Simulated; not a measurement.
## bond stretched by 2.5 Å, between Al atomic chains under bias

Is the junction ohmic, and where does the voltage drop?

Program: an electronic-structure code. Level of theory: DFT PBE, plane waves, PAW; current against voltage, self-consistent under bias. Results are calculated unless marked as measured.

**1. Set-up**

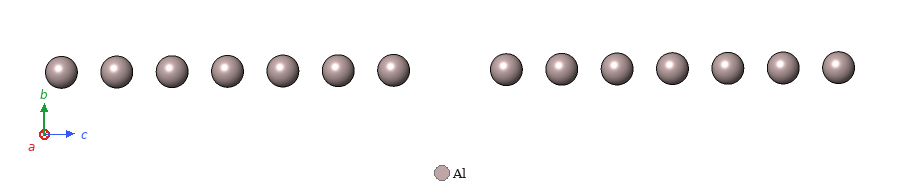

Start, viewed in part; aluminium light grey. Drawn is a stretch of 34 Å of the 82 Å that the atoms span along c, seen along the normal of the bc plane.

The cell holds 34 atoms: 34 Al. Its edges and angles: a = 6.000 Å, b = 6.000 Å, c = 96.030 Å, α = 90.0°, β = 90.0°, γ = 90.0°. Electrodes: Al atomic chain; the apex atoms were set 4.910 Å apart. Regions: lower lead, 17 atoms (17 Al); upper lead, 17 atoms (17 Al). Vacuum lies along a, b and c.

**2. The sweep under bias, box 6 × 6 × 96 Å**

Vacuum beyond both ends lets the two leads hold different Fermi levels, and the density is solved anew at each bias. Each lead has 17 atoms, since a wire screens slowly.

input.yaml reads:

```yaml
crystal:
  lattice:
    - [6.0, 0.0, 0.0]
    - [0.0, 6.0, 0.0]
    - [0.0, 0.0, 96.03]
  atoms:
    - { symbol: Al, position: [0.5, 0.5, 0.0] }
    - { symbol: Al, position: [0.5, 0.5, 0.025096324] }
    - { symbol: Al, position: [0.5, 0.5, 0.050192648] }
    - { symbol: Al, position: [0.5, 0.5, 0.075288972] }
    - { symbol: Al, position: [0.5, 0.5, 0.100385296] }
    - { symbol: Al, position: [0.5, 0.5, 0.12548162] }
    - { symbol: Al, position: [0.5, 0.5, 0.150577944] }
    - { symbol: Al, position: [0.5, 0.5, 0.175674268] }
    - { symbol: Al, position: [0.5, 0.5, 0.200770593] }
    - { symbol: Al, position: [0.5, 0.5, 0.225866917] }
    - { symbol: Al, position: [0.5, 0.5, 0.250963241] }
    - { symbol: Al, position: [0.5, 0.5, 0.276059565] }
    - { symbol: Al, position: [0.5, 0.5, 0.301155889] }
    - { symbol: Al, position: [0.5, 0.5, 0.326252213] }
    - { symbol: Al, position: [0.5, 0.5, 0.351348537] }
    - { symbol: Al, position: [0.5, 0.5, 0.376444861] }
    - { symbol: Al, position: [0.5, 0.5, 0.401541185] }
    - { symbol: Al, position: [0.5, 0.5, 0.45267104] }
    - { symbol: Al, position: [0.5, 0.5, 0.477767364] }
    - { symbol: Al, position: [0.5, 0.5, 0.502863688] }
    - { symbol: Al, position: [0.5, 0.5, 0.527960012] }
    - { symbol: Al, position: [0.5, 0.5, 0.553056337] }
    - { symbol: Al, position: [0.5, 0.5, 0.578152661] }
    - { symbol: Al, position: [0.5, 0.5, 0.603248985] }
    - { symbol: Al, position: [0.5, 0.5, 0.628345309] }
    - { symbol: Al, position: [0.5, 0.5, 0.653441633] }
    - { symbol: Al, position: [0.5, 0.5, 0.678537957] }
    - { symbol: Al, position: [0.5, 0.5, 0.703634281] }
    - { symbol: Al, position: [0.5, 0.5, 0.728730605] }
    - { symbol: Al, position: [0.5, 0.5, 0.753826929] }
    - { symbol: Al, position: [0.5, 0.5, 0.778923253] }
    - { symbol: Al, position: [0.5, 0.5, 0.804019577] }
    - { symbol: Al, position: [0.5, 0.5, 0.829115901] }
    - { symbol: Al, position: [0.5, 0.5, 0.854212225] }
kpoints:
  mp_grid: { grid: [1, 1, 1] }
scf:
  occupations: { method: fermi_dirac, width: 0.1 }
hamiltonian:
  xc: pbe
output:
  current_voltage:
    leads: [[10, 11], [22, 23]]
    bias: [0.3, 0.6, 1.0, 1.5]
    electrode_ends: [16, 17]
    kmesh: [1, 1]
  write_potential: true
  write_density: true
  volumetric_format: npy
basis:
  ecutwfc: "340 eV"
```

Command:

```console
$ dft run input.yaml --threads 4 --pin off --max-ram 16384MiB --backend cpu --events-out ev --progress --plain --runs-dir out
```

Numbers of over 12 decimals in the logs are rounded to 6 here.

What it wrote:

```text
Warning: basis.ecutwfc = 340 eV is below the records' recommended 420 eV, and the density's cutoff is lower with it unless basis.ecutrho_ratio is high enough to keep the records' density cutoff: compare with a run at a higher cutoff
Engine: dft, x86_64-unknown-linux-gnu
Pseudopotentials: kind: paw
Pseudopotential: Al, paw, valence charge 3, recommended cutoff 420 eV (normal), Al.paw
Functional definition: PBE
  parameter kappa = 0.804
  parameter beta = 0.066725
  exchange = pbe_x(kappa = kappa, mu = beta*pi^2/3)
  correlation = pbe_c(beta = beta)
Crystal: 34 atoms, lattice volume = 3457.080 Å³
Basis set: ecut = 340 eV, 48997 PW (Γ)
Bands: 85, of which v1, the nominal top of the filled ones, is band 51 counted from 1 (50 counted from 0)
Symmetry: 16 space group operations
Space group: P4/mmm (ITA 123), of the structure as read, at distance tolerance 1.5e-4 Å
k-points: 1
Non-local potential: Al, projectors of the file, l = 0: 2, l = 1: 2, l = 2: 1
PAW form: soft (Blöchl's): semilocal exchange-correlation on the pseudo side does not see the compensation charge
PAW one-centre angular grid: Al, 110 points (default); XC on 64 Gauss nodes
Initial density: superposition of atomic densities (neutral atoms: chi_scale 0, normalization atom), corrected by the library's trained network
Initial wavefunctions: pseudopotential atomic-orbital guess
Functional: x = pbe(κ = 0.804, μ = 0.219515), c = pbe(β = 0.066725)
SCF iter   1: F=—  HF=-18203.282726 eV  |F-HF|=—  |Δ(HF+E_count)|=         —  Δρ=4.33e-3  dr2=2.05e1  ethr=1.77e-3  ⟨swp⟩=7.0  Hψ=430  notcnv=0
preconditioner: auto → LDOS  [metal: Δε(μ)=0.179 eV  Ē_g=4.079 eV  σ=0.100 eV  W_gap=0.41  n_scr=214 (ndim 8)  ℏωp=6.4 eV  f_vac=0.279  D(μ)=46.96/eV (n_scr^D=246)  β→1.0]
SCF iter   2: F=—  HF=-18202.859619 eV  |F-HF|=—  |Δ(HF+E_count)|=   4.23e-1  Δρ=1.71e-3  dr2=6.04e-1  ethr=1.77e-3  ⟨swp⟩=4.0  Hψ=153  notcnv=0
SCF iter   3: F=—  HF=-18202.855754 eV  |F-HF|=—  |Δ(HF+E_count)|=   3.86e-3  Δρ=6.99e-4  dr2=1.51e-1  ethr=5.92e-4  ⟨swp⟩=3.0  Hψ=139  notcnv=0
SCF iter   4: F=—  HF=-18202.853526 eV  |F-HF|=—  |Δ(HF+E_count)|=   2.23e-3  Δρ=2.99e-4  dr2=2.85e-2  ethr=1.48e-4  ⟨swp⟩=1.0  Hψ=85  notcnv=0
SCF iter   5: F=—  HF=-18202.852513 eV  |F-HF|=—  |Δ(HF+E_count)|=   1.01e-3  Δρ=1.33e-4  dr2=3.93e-3  ethr=2.80e-5  ⟨swp⟩=1.0  Hψ=85  notcnv=0
SCF iter   6: F=—  HF=-18202.852362 eV  |F-HF|=—  |Δ(HF+E_count)|=   1.51e-4  Δρ=3.40e-5  dr2=1.64e-4  ethr=3.85e-6  ⟨swp⟩=3.0  Hψ=123  notcnv=0
SCF iter   7: F=—  HF=-18202.852375 eV  |F-HF|=—  |Δ(HF+E_count)|=   1.27e-5  Δρ=1.42e-5  dr2=3.35e-5  ethr=1.61e-7  ⟨swp⟩=3.0  Hψ=157  notcnv=0
SCF iter   8: F=—  HF=-18202.852384 eV  |F-HF|=—  |Δ(HF+E_count)|=   8.85e-6  Δρ=5.55e-6  dr2=5.38e-6  ethr=3.29e-8  ⟨swp⟩=3.0  Hψ=126  notcnv=0
SCF iter   9: F=—  HF=-18202.852383 eV  |F-HF|=—  |Δ(HF+E_count)|=   3.39e-7  Δρ=2.81e-6  dr2=1.87e-6  ethr=5.28e-9  ⟨swp⟩=3.0  Hψ=141  notcnv=0
SCF iter  10: F=—  HF=-18202.852383 eV  |F-HF|=—  |Δ(HF+E_count)|=   2.60e-8  Δρ=1.49e-6  dr2=1.06e-6  ethr=1.83e-9  ⟨swp⟩=1.0  Hψ=85  notcnv=0
SCF iter  11: F=—  HF=-18202.852383 eV  |F-HF|=—  |Δ(HF+E_count)|=   1.92e-8  Δρ=9.74e-7  dr2=2.50e-7  ethr=1.04e-9  ⟨swp⟩=1.0  Hψ=85  notcnv=0
SCF iter  12: F=-18202.852383 eV  HF=-18202.852383 eV  |F-HF|=7.13e-9  |Δ(HF+E_count)|=   2.08e-8  Δρ=3.24e-7  dr2=1.28e-8  ethr=9.80e-11  ⟨swp⟩=9.0  Hψ=211  notcnv=0
smearing: bands 48 to 51 share 5.122 electrons (they would hold 6.000 with every lower band full and every higher one empty; bands counted from 0; each is filled to between 0.6377 and 0.6428 of a full level; at each k-point the levels lie within 2.2e-3 eV, against a smearing width of 0.1000 eV). The entropy term TS of this state is 1.7594 eV
SCF 1 converged in 12 iterations: F = -18202.852383 eV  dr2 = 1.28e-8
  greatest PAW one-centre occupation: 0.574 electrons in one spin orbital (limit 2), on the Al atom at site 33 (counted from 0), in its partial waves of l = 0
bias +0 V, iteration  1: dr2 6.98e0 eV, mean Fermi level -1.7687 eV
bias +0 V, iteration  2: dr2 2.49e-1 eV, mean Fermi level -1.7605 eV
bias +0 V, iteration  3: dr2 1.15e-1 eV, mean Fermi level -1.7666 eV
bias +0 V, iteration  4: dr2 1.50e-2 eV, mean Fermi level -1.7640 eV
bias +0 V, iteration  5: dr2 1.74e-3 eV, mean Fermi level -1.7643 eV
bias +0 V, iteration  6: dr2 1.72e-4 eV, mean Fermi level -1.7643 eV
bias +0 V, iteration  7: dr2 9.21e-5 eV, mean Fermi level -1.7640 eV
bias +0 V, iteration  8: dr2 2.77e-5 eV, mean Fermi level -1.7640 eV
bias +0 V, iteration  9: dr2 8.24e-6 eV, mean Fermi level -1.7640 eV
bias +0 V, iteration 10: dr2 3.42e-6 eV, mean Fermi level -1.7640 eV
bias +0 V, iteration 11: dr2 2.40e-6 eV, mean Fermi level -1.7640 eV
bias +0 V, iteration 12: dr2 1.28e-7 eV, mean Fermi level -1.7640 eV
bias +0 V, iteration 13: dr2 2.83e-8 eV, mean Fermi level -1.7640 eV
bias +0.3 V, iteration  1: dr2 3.50e2 eV, mean Fermi level -1.7511 eV
bias +0.3 V, iteration  2: dr2 8.73e0 eV, mean Fermi level -1.7644 eV
bias +0.3 V, iteration  3: dr2 4.86e0 eV, mean Fermi level -1.7623 eV
bias +0.3 V, iteration  4: dr2 1.52e-1 eV, mean Fermi level -1.7643 eV
bias +0.3 V, iteration  5: dr2 2.42e-2 eV, mean Fermi level -1.7631 eV
bias +0.3 V, iteration  6: dr2 1.06e-2 eV, mean Fermi level -1.7639 eV
bias +0.3 V, iteration  7: dr2 7.12e-4 eV, mean Fermi level -1.7636 eV
bias +0.3 V, iteration  8: dr2 1.27e-4 eV, mean Fermi level -1.7638 eV
bias +0.3 V, iteration  9: dr2 5.38e-5 eV, mean Fermi level -1.7638 eV
bias +0.3 V, iteration 10: dr2 7.72e-6 eV, mean Fermi level -1.7638 eV
bias +0.3 V, iteration 11: dr2 2.86e-6 eV, mean Fermi level -1.7638 eV
bias +0.3 V, iteration 12: dr2 1.40e-7 eV, mean Fermi level -1.7638 eV
bias +0.3 V, iteration 13: dr2 3.27e-8 eV, mean Fermi level -1.7638 eV
bias +0.6 V, iteration  1: dr2 4.22e-4 eV, mean Fermi level -1.7637 eV
bias +0.6 V, iteration  2: dr2 1.59e-4 eV, mean Fermi level -1.7638 eV
bias +0.6 V, iteration  3: dr2 3.08e-4 eV, mean Fermi level -1.7640 eV
bias +0.6 V, iteration  4: dr2 6.69e-6 eV, mean Fermi level -1.7639 eV
bias +0.6 V, iteration  5: dr2 2.47e-5 eV, mean Fermi level -1.7639 eV
bias +0.6 V, iteration  6: dr2 1.27e-7 eV, mean Fermi level -1.7639 eV
bias +0.6 V, iteration  7: dr2 1.36e-6 eV, mean Fermi level -1.7639 eV
bias +0.6 V, iteration  8: dr2 3.12e-7 eV, mean Fermi level -1.7639 eV
bias +0.6 V, iteration  9: dr2 3.50e-8 eV, mean Fermi level -1.7639 eV
bias +1 V, iteration  1: dr2 3.14e-3 eV, mean Fermi level -1.7637 eV
bias +1 V, iteration  2: dr2 6.17e-3 eV, mean Fermi level -1.7639 eV
bias +1 V, iteration  3: dr2 2.54e-2 eV, mean Fermi level -1.7645 eV
bias +1 V, iteration  4: dr2 2.32e-3 eV, mean Fermi level -1.7640 eV
bias +1 V, iteration  5: dr2 2.17e-4 eV, mean Fermi level -1.7642 eV
bias +1 V, iteration  6: dr2 2.15e-5 eV, mean Fermi level -1.7642 eV
bias +1 V, iteration  7: dr2 1.56e-5 eV, mean Fermi level -1.7642 eV
bias +1 V, iteration  8: dr2 1.32e-5 eV, mean Fermi level -1.7642 eV
bias +1 V, iteration  9: dr2 8.53e-7 eV, mean Fermi level -1.7642 eV
bias +1 V, iteration 10: dr2 5.22e-8 eV, mean Fermi level -1.7642 eV
bias +1.5 V, iteration  1: dr2 1.41e-1 eV, mean Fermi level -1.7635 eV
bias +1.5 V, iteration  2: dr2 9.21e-3 eV, mean Fermi level -1.7642 eV
bias +1.5 V, iteration  3: dr2 2.58e-1 eV, mean Fermi level -1.7632 eV
bias +1.5 V, iteration  4: dr2 1.10e-2 eV, mean Fermi level -1.7645 eV
bias +1.5 V, iteration  5: dr2 1.08e-2 eV, mean Fermi level -1.7643 eV
bias +1.5 V, iteration  6: dr2 3.80e-4 eV, mean Fermi level -1.7647 eV
bias +1.5 V, iteration  7: dr2 3.10e-3 eV, mean Fermi level -1.7644 eV
bias +1.5 V, iteration  8: dr2 3.08e-4 eV, mean Fermi level -1.7645 eV
bias +1.5 V, iteration  9: dr2 2.44e-3 eV, mean Fermi level -1.7641 eV
bias +1.5 V, iteration 10: dr2 6.98e-5 eV, mean Fermi level -1.7643 eV
bias +1.5 V, iteration 11: dr2 3.58e-5 eV, mean Fermi level -1.7642 eV
bias +1.5 V, iteration 12: dr2 1.33e-5 eV, mean Fermi level -1.7642 eV
bias +1.5 V, iteration 13: dr2 1.37e-5 eV, mean Fermi level -1.7642 eV
bias +1.5 V, iteration 14: dr2 1.54e-5 eV, mean Fermi level -1.7642 eV
bias +1.5 V, iteration 15: dr2 1.96e-6 eV, mean Fermi level -1.7642 eV
bias +1.5 V, iteration 16: dr2 4.57e-6 eV, mean Fermi level -1.7642 eV
bias +1.5 V, iteration 17: dr2 3.79e-6 eV, mean Fermi level -1.7642 eV
bias +1.5 V, iteration 18: dr2 3.07e-6 eV, mean Fermi level -1.7642 eV
bias +1.5 V, iteration 19: dr2 6.94e-7 eV, mean Fermi level -1.7642 eV
bias +1.5 V, iteration 20: dr2 2.35e-7 eV, mean Fermi level -1.7642 eV
bias +1.5 V, iteration 21: dr2 4.31e-8 eV, mean Fermi level -1.7642 eV
transmission: 6 of 40 steps passed
transmission: 14 of 40 steps passed
[...]
transmission: 40 of 40 steps passed
WARN: The output density's exchange-correlation potential varies sharply where the density is thin. Do not read a vacuum level from v_tot or v_xc, or from such a field of the output density. On a cell that repeats whose density bears no net charge and no dipole along the vacuum's axis use v_es (v_loc + v_h of the components); under efield.dipole_correction with no amplitude use v_es + v_field, which holds any externa [...]
SCF converged after 12 iterations
Free energy (F): -18202.852383 eV
Harris-Foulkes:  -18202.852383 eV  (|F-HF|=7.13e-9)
Internal energy: -18201.093022 eV  (E = F + TS)
E sigma→0 (E₀):  -18201.972703 eV
Entropy (-TS):   -1.759361 eV (-51.746 meV/atom)
Fermi energy:    -1.773468 eV
--- Per-component energies (eV) ---
  E_band       = -496.822979
  E_kinetic    = 663.209788
  E_local      = -6830.795193  (includes V_loc(G=0)·N_el)
  E_nonlocal   = 390.103190
  E_hartree    = 3130.661557
  E_xc         = -1253.976477
  E_vxc        = -851.082296  (∫ρ·V_xc dr)
  E_paw        = -15894.282033  (= ΣΔE_a)
  E_vpaw       = -129.581040  (= ΣTr[D̂ρ^β])
  E_aug_tail   = -0.000195  (compensation charges beyond the density's cutoff)
  E_ewald      = 1593.986342
  E_smearing   = -1.759361  (= −TS)
  E_closure    = 0.000000  (closes the sum)
  Σ components = -18202.852383   (vs F -18202.852383, Δ=0.00e0)
--- Band table (eV) ---
  k-point 0: bands = [... 47 lower, -1.9588, -1.8322, -1.8322, -1.8300, -1.8300, -1.6771, -1.6771, -1.6739, ... 30 higher]
--- Current–voltage curve ---
  leads      : [10, 11] from 0.00 to 38.56 and [22, 23] from 43.47 to 82.03 Å, reservoirs outside 24.54 and 57.49
  electrodes : end at 38.56 and 43.47 Å
  density    : 216 bands, filled at a thermal energy of 2.585e-2 eV; current at 300 K
  bias (V)   current (A)   every other point   every other energy   edges, levels   drop (V)   electrons moved   misfit (meV)   iterations
        +0      0.0000e0                   -             0.0000e0        0.0000e0     +0.000            0.00e0           30.4   13
      +0.3     9.8344e-8                   -            9.8345e-8        0.0000e0     +0.301           1.58e-2           31.1   13
      +0.6     9.9950e-8                   -            9.9946e-8        0.0000e0     +0.602           3.15e-2           31.8   9
        +1     1.2904e-7                   -            1.2904e-7        0.0000e0     +1.004           5.09e-2           33.2   10
      +1.5     1.9858e-7                   -            1.9859e-7        0.0000e0     +1.508           7.19e-2           35.8   21
  At 0 V the conductance is 6.9646e-7 S, 1.9346e12 S/m².
```

Run time: 3.9 min. Hardware: 4 threads of Intel Xeon Platinum 8375C at 2.90GHz (Ice Lake), shared host; peak memory 3.2 GiB.

Numbers from this step:

```yaml
conductance_at_zero_bias: 0.008989 G₀
current_at_the_highest_bias: 0.1986 μA
largest_misfit_of_the_leads: 35.84 meV
```

Cell area 36.000 Å^2. Current through one cell against bias:

```tsv
bias (V)	current through one cell (nA)
0.000	0
0.300	98.3
0.600	100.0
1.000	129
1.500	199
```

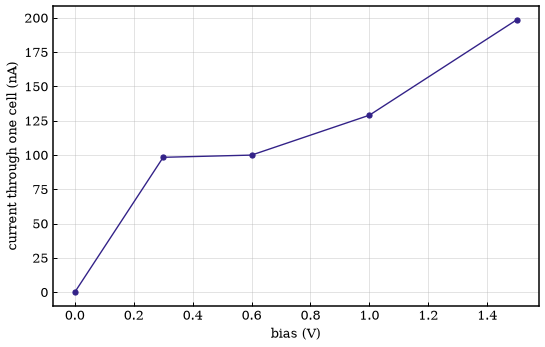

Current through one cell, plotted against bias.

Bias 0 V. Transmission and channels at 0 V against energy, zero at the mean Fermi level:

```tsv
energy (eV)	transmission	channels, lower lead	channels, upper lead
-0.259	2.8e-4	2	2
-0.233	4.7e-4	2	2
-0.207	7.9e-4	2	2
-0.181	0.00130	2	2
-0.155	0.00210	2	2
-0.129	0.00326	2	2
-0.103	0.00476	2	2
-0.078	0.00647	2	2
-0.052	0.00805	2	2
-0.026	0.00919	2	2
0.000	0.00972	2	2
0.026	0.00971	2	2
0.052	0.00932	2	2
0.078	0.00875	2	2
0.103	0.00813	2	2
0.129	0.00755	2	2
0.155	0.00705	2	2
0.181	0.00662	2	2
0.207	0.00628	2	2
0.233	0.00602	2	2
0.259	0.00582	2	2
```

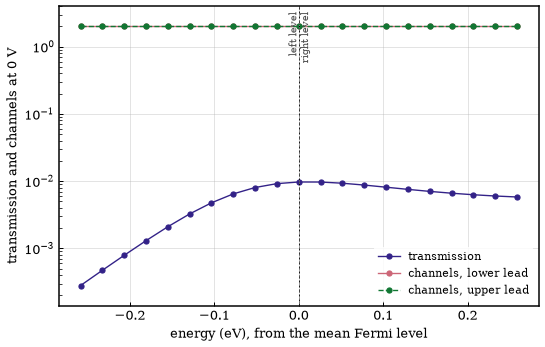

Transmission and channels at 0 V, plotted against energy.

Bias 0.6 V. The transmission and channels at 0.6 V by energy, zero at the mean Fermi level:

```tsv
energy (eV)	transmission	channels, lower lead	channels, upper lead
-0.569	0	0	2
-0.491	0	0	2
-0.439	0	0	2
-0.362	0	0	2
-0.310	0	0	2
-0.233	0	0	2
-0.155	0	0	2
-0.103	0	0	2
-0.026	6.4e-4	2	2
0.000	8.7e-4	2	2
0.026	0.00113	2	2
0.103	0.00242	2	2
0.155	0.00392	2	2
0.233	0.00676	2	2
0.310	0.00819	2	3
0.336	0.00822	2	3
0.362	0.00811	2	3
0.439	0.00758	2	3
0.491	0.00731	2	3
0.569	0.00716	2	3
```

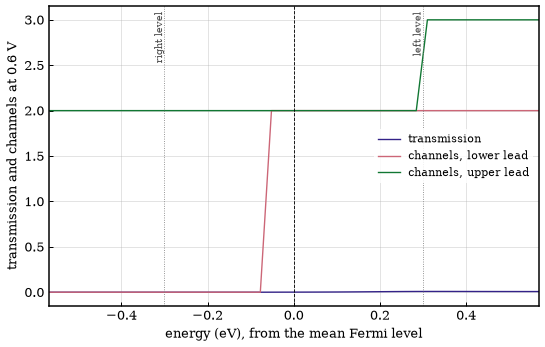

Transmission and channels at 0.6 V against energy.

Bias 1.5 V. The transmission and channels at 1.5 V by energy, zero at the mean Fermi level:

```tsv
energy (eV)	transmission	channels, lower lead	channels, upper lead
-1.008	0	1	2
-0.905	0	1	2
-0.801	0	1	2
-0.698	0	0	2
-0.595	0	0	2
-0.491	0	0	2
-0.388	0	0	2
-0.310	0	0	2
-0.207	0	0	2
-0.103	0	0	3
0.000	0	0	3
0.103	0	0	3
0.207	0	0	3
0.310	0	0	3
0.388	0	0	3
0.491	0.00277	2	3
0.595	0.00720	2	3
0.698	0.0141	2	3
0.776	0.0158	2	3
0.801	0.0156	2	3
0.905	0.0141	2	3
1.008	0.0134	2	3
```

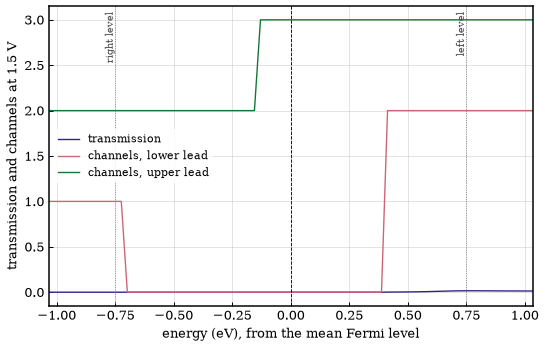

Transmission and channels at 1.5 V against energy.

Hartree potential energy less that at 0 V, planar mean against z:

```tsv
z (Å)	0.3 V (eV)	0.6 V (eV)	1 V (eV)	1.5 V (eV)
0	0.144	0.289	0.482	0.723
10	0.150	0.300	0.500	0.750
20	0.150	0.299	0.499	0.748
30	0.148	0.297	0.493	0.736
40	0.0739	0.148	0.235	0.313
50	-0.148	-0.296	-0.494	-0.741
60	-0.148	-0.297	-0.495	-0.740
70	-0.150	-0.300	-0.500	-0.749
80	-0.149	-0.297	-0.498	-0.748
```

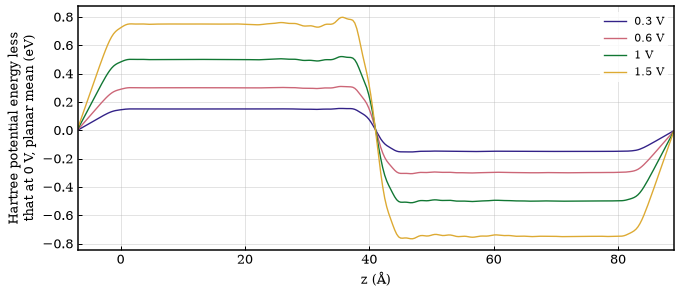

Hartree potential energy less that at 0 V, planar mean against z.

(Part 1 of 2 ends here.)

[Logs are printed without paths, hosts, clocks, repeated set-up lines and the standing remarks that a program may print on its own settings, such as how far it seeks lower states.]

[Hosts, paths, dates, database ids (printed as entryN), source tags and the programs' standing remarks are cut or masked in the printed files.]
